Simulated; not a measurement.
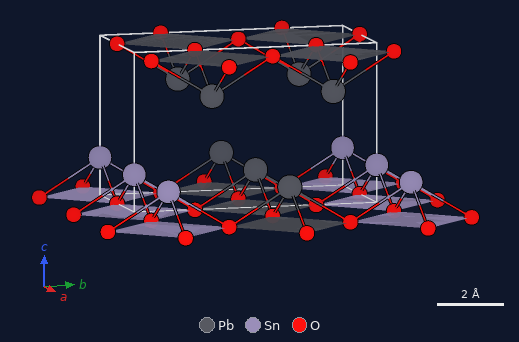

Crystalline SnPb3O4 (built on the litharge host type), before the relaxation. A polyhedral model of the cell of the calculation, repeated 2 × 1 × 1 with one cell outlined, seen slightly off an axis.

The calculation used an electronic-structure code, DFT, PBE-D3(BJ), plane waves, PAW.

Input file:
```yaml
crystal:
  lattice:
    - [3.8683004, 0.0, 0.0]
    - [0.0, 7.7366008, 0.0]
    - [0.0, 0.0, 4.95688501]
  atoms:
    - { symbol: Pb, position: [0.5, 0.75, 0.76462614] }
    - { symbol: Sn, position: [0.0, 0.0, 0.23537386] }
    - { symbol: O, position: [0.5, 0.0, 0.0] }
    - { symbol: O, position: [0.0, 0.75, 0.0] }
    - { symbol: Pb, position: [0.5, 0.25, 0.76462614] }
    - { symbol: Pb, position: [0.0, 0.5, 0.23537386] }
    - { symbol: O, position: [0.5, 0.5, 0.0] }
    - { symbol: O, position: [0.0, 0.25, 0.0] }
kpoints:
  mp_grid: { grid: [6, 4, 6] }
hamiltonian:
  xc: pbe
  dispersion: d3bj
scf:
  occupations: { method: fermi_dirac, width: 0.02 }
relax:
  f_tol: 0.005
  cell: {}
```

Run as
```bash
dft run input.yaml --threads 2 --pin off --max-ram 20275MiB --backend cpu --events-out ev --progress --plain --runs-dir out
```

Predict the outcome.

Over 7 accepted moves (9 points after the start) the energy falls by 53.6 meV per atom. Largest force component: 1.6 eV/Å at the start, 0.0011 eV/Å at the end. The pressure goes from 7.00 to 0.03 GPa. At 2 points the geometry stayed and the basis and grid were re-selected for the new cell (energy shift of 2.8 meV per atom at most each time). The largest moves relative to the cell, 0.097 Å, are those of O3, O4 and O8. O3 goes along +c. By element the largest moves are O 0.097 Å, Pb 0.074 Å, Sn 0.044 Å. The drawn cell changes as follows: a 3.868 → 3.978 Å (+2.8 %), b 7.737 → 7.962 Å (+2.9 %), c 4.957 → 4.934 Å (−0.5 %); the volume changes by +5.3 %. Some distances before and after: O4–Pb6 2.259 → 2.375 Å, Pb1–O7 2.259 → 2.360 Å, Pb1–O4 2.259 → 2.349 Å, O3–Pb5 2.259 → 2.342 Å. Among the angles between lasting bonds that change: O3–Sn2–O3 117.8° → 125.7°, Sn2–O3–Sn2 117.8° → 125.7°, Pb1–O3–Pb5 117.8° → 111.8°. The space group stays Pmm2 (No. 25).

The structure at the end:

```
CELL_PARAMETERS angstrom
3.97810 0.00000 0.00000
0.00000 7.96161 0.00000
0.00000 0.00000 4.93351
ATOMIC_POSITIONS crystal
Pb 0.50000 0.75644 0.75371
Sn 0.00000 0.00000 0.22649
O 0.50000 0.00000 0.01976
O 0.00000 0.76144 0.00689
Pb 0.50000 0.24356 0.75371
Pb 0.00000 0.50000 0.23888
O 0.50000 0.50000 0.99367
O 0.00000 0.23856 0.00689
```

After the run, drawn alike:

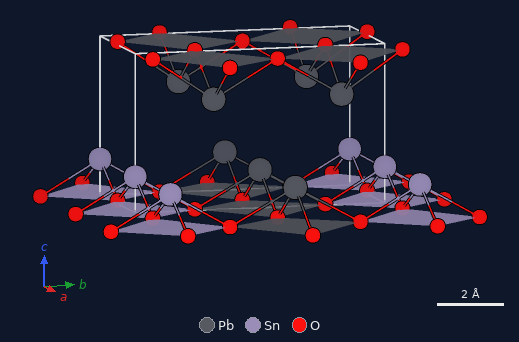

Time and hardware: the PBE-D3(BJ) relaxation behind this (8 atoms in its input) took 1.8 min on 2 threads of AMD EPYC 7R13 (Zen 3), with a peak memory of 0.8 GiB. The machine was shared, and the program was a development build.
